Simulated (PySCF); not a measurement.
**C2H6F2Si, SMILES `C[Si](C)(F)F`: what the electrons do**

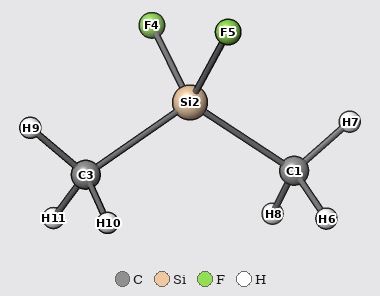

The molecule, with its atoms numbered as below. No frequency check shows the geometry to be a minimum.

Geometry (Å), atoms numbered from 1:

```
C1      -1.6093    0.9747   -0.0023
Si2      0.0000   -0.0066   -0.0007
C3       1.6095    0.9746    0.0022
F4       0.0023   -1.0367   -1.2347
F5      -0.0021   -1.0359    1.2360
H6      -1.6922    1.6109    0.8737
H7      -2.4648    0.3041    0.0017
H8      -1.6917    1.6084   -0.8790
H9       2.4651    0.3040   -0.0013
H10      1.6881    1.6127    0.8785
H11      1.6925    1.6102   -0.8742
```

### 1. Bonding charge

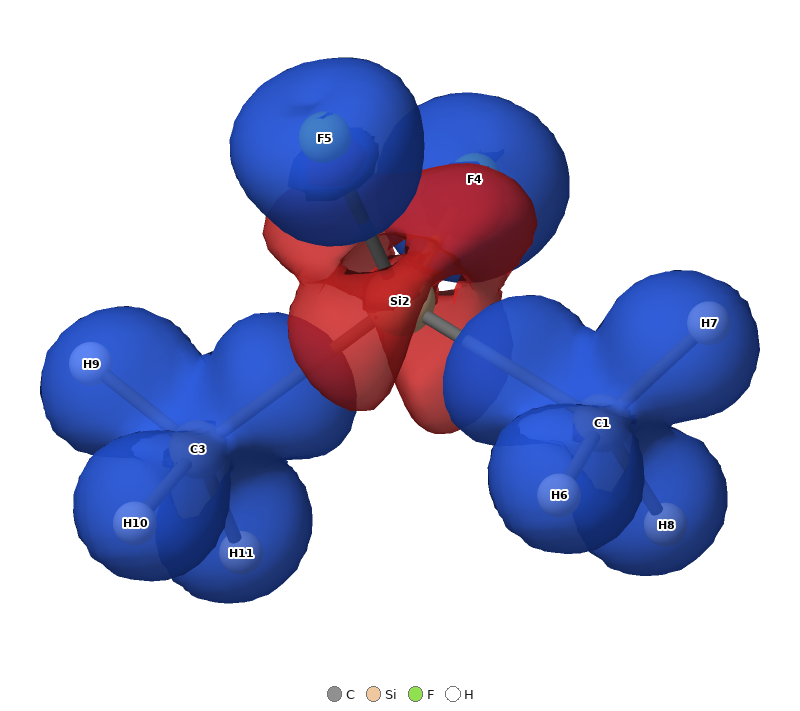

Deformation density (molecule less spherical, spin-averaged free atoms at the same positions), surfaces at ±0.09 e/Å³; blue: gain, red: loss.

Computed with PySCF, B3LYP/def2-SVPD, geometry: GFN2-xTB.

> Describe the bonding that the map shows.

C3–H9 and C1–H7: +0.64 e/Å³ at the bond critical point (bond length 1.09 Å). C1–H8: +0.64 e/Å³ at the bond critical point (bond length 1.08 Å). C3–H11, C1–H6 and C3–H10: +0.64 e/Å³ at the bond critical point (bond length 1.09 Å). C1–Si2 and Si2–C3: +0.18 e/Å³ at the bond critical point (bond length 1.89 Å). Si2–F4 and Si2–F5: −0.01 e/Å³ at the bond critical point (bond length 1.61 Å); up to 0.6 Å beside the axis the gain reaches +0.27 e/Å³. In all, 2.4 electrons gather in the regions of gain relative to the promolecule. A small or negative value marks a very polar bond, one between electron-rich atoms, whose free-atom densities already overlap strongly, a long bond to a heavier atom, or a closed-shell contact such as a hydrogen bond.

> Where do the Hirshfeld charges lie?

The highest Hirshfeld charge is on Si2 (+0.55 e), the lowest on F4 and F5 (−0.22 e).

```csv
atom,charge (e)
C1,−0.19
Si2,+0.55
C3,−0.19
F4,−0.22
F5,−0.22
H6,+0.05
H7,+0.05
H8,+0.05
H9,+0.05
H10,+0.05
H11,+0.05
```

### 2. Bond critical points

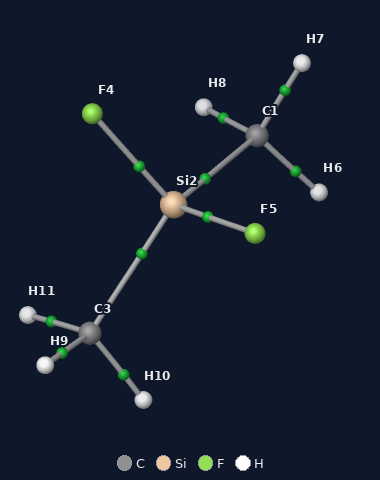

Molecular graph of the electron density (QTAIM): bond paths, bond critical points (green), ring points (magenta, if any); weak paths are dashed.

> How many critical points of each kind are there, and does the count close?

11 nuclei, 10 bond, 0 ring and 0 cage critical points: 11 − 10 + 0 − 0 = 1, as the Poincaré–Hopf relation requires.

> Give the properties at the bond critical points.

```csv
bond,length (Å),ρ (a.u.),∇²ρ (a.u.),ε,H (a.u.)
C1–H8,1.085,0.274,−0.98,0.03,−0.295
C3–H11 (3 alike),1.086,0.273,−0.98,0.03,−0.294
C3–H9 (2 alike),1.087,0.273,−0.98,0.03,−0.294
Si2–F4 (2 alike),1.607,0.120,+1.09,0.02,−0.002
C1–Si2 (2 alike),1.885,0.119,+0.31,0.01,−0.066
```

> What kind of interaction is C3–H11?

Shared-shell (covalent): ρ = 0.273, ∇²ρ = −0.98, H = −0.294 a.u.

### 3. Local ionisation energy

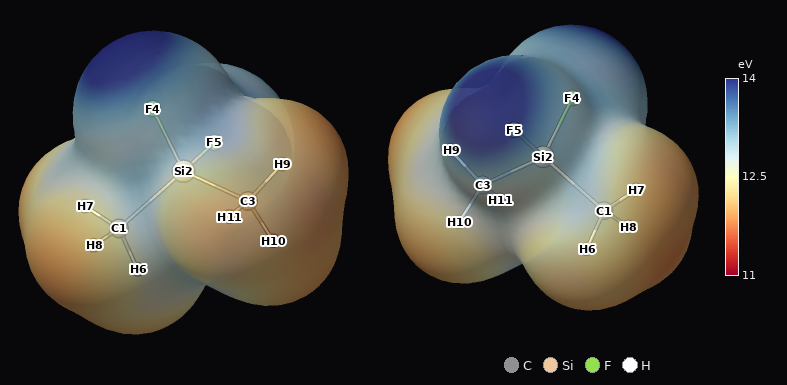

Average local ionisation energy on the surface of electron density 0.001 a.u. (back view left, front view right).

> Where are the most loosely bound electrons on this surface?

The lowest value is 11.7 eV, near H9 (1.74 Å), H11 (1.93 Å) and H10 (1.96 Å), over C3 (2.0 Å), and at like points elsewhere. For comparison, the highest occupied orbital lies at −8.9 eV.

> What volume does the surface enclose, and what is the dipole moment?

About 113 Å³; the dipole moment is 2.8 D.

### 4. In an electric field

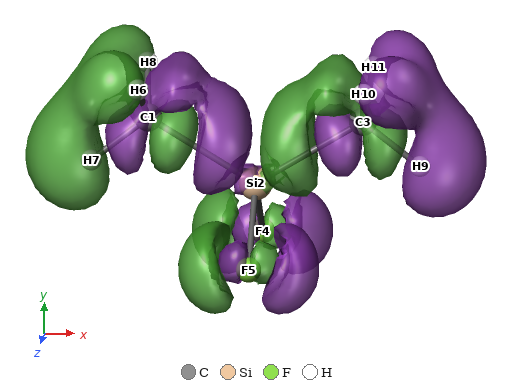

Change of the electron density in a uniform field of 0.21 V/Å, surfaces at ±0.0015 e/Å³ (purple: gain, green: loss).

The field was applied in both directions; the picture shows the one opposite to the script's first.

> Along which Cartesian direction does the field point?

Along −x: electrons gather on the +x side, against the field.

> How large is the response?

The induced dipole is 0.57 D (along the field); α along this axis, from the fields in both directions, is 56 bohr³ (8.3 Å³).

### 5. Removing or adding an electron

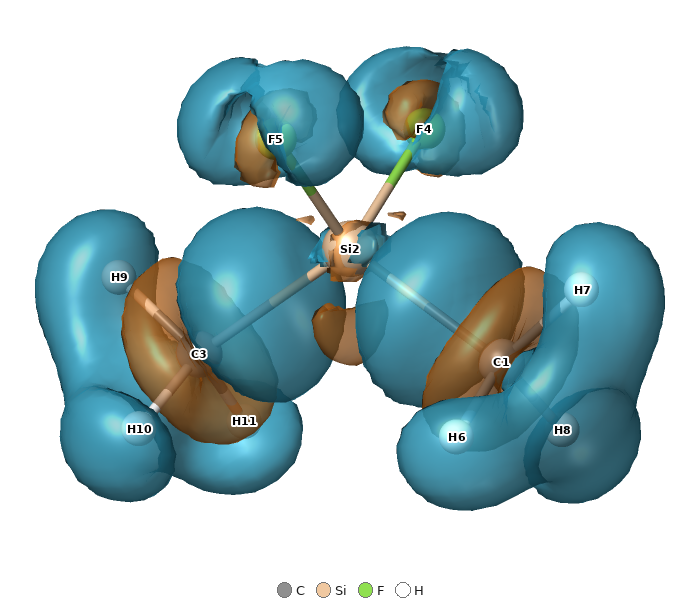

Fukui function f⁻ = ρ(N) − ρ(N−1) at fixed geometry, surfaces at ±0.02 e/Å³ (light blue positive, orange negative).

Level of theory: B3LYP/def2-SVPD (PySCF), at a geometry from GFN2-xTB.

> Which atoms respond most to the removal of an electron?

f⁻ (Hirshfeld-condensed) is largest on C1 and C3 (0.14 each), Si2 (0.14) and F4 and F5 (0.09 each); the vertical ionisation energy is 11.27 eV (the stability of the cation's solution wasn't checked). Condensed values hint at sites of electrophilic attack but needn't mark the atom that reacts. Shares this close don't rank the sites. Orbital relaxation makes it negative in places (0.21 e in all).

| atom | f⁻ | charge |
| --- | --- | --- |
| C1 | +0.14 | −0.19 |
| Si2 | +0.14 | +0.55 |
| C3 | +0.14 | −0.19 |
| F4 | +0.09 | −0.22 |
| F5 | +0.09 | −0.22 |
| H6 | +0.06 | +0.05 |
| H7 | +0.07 | +0.05 |
| H8 | +0.06 | +0.05 |
| H9 | +0.07 | +0.05 |
| H10 | +0.06 | +0.05 |
| H11 | +0.06 | +0.05 |

The PySCF runs shown took 20 s, 46 s and 62 s on 1 thread of Arm Neoverse V1, on a shared host.
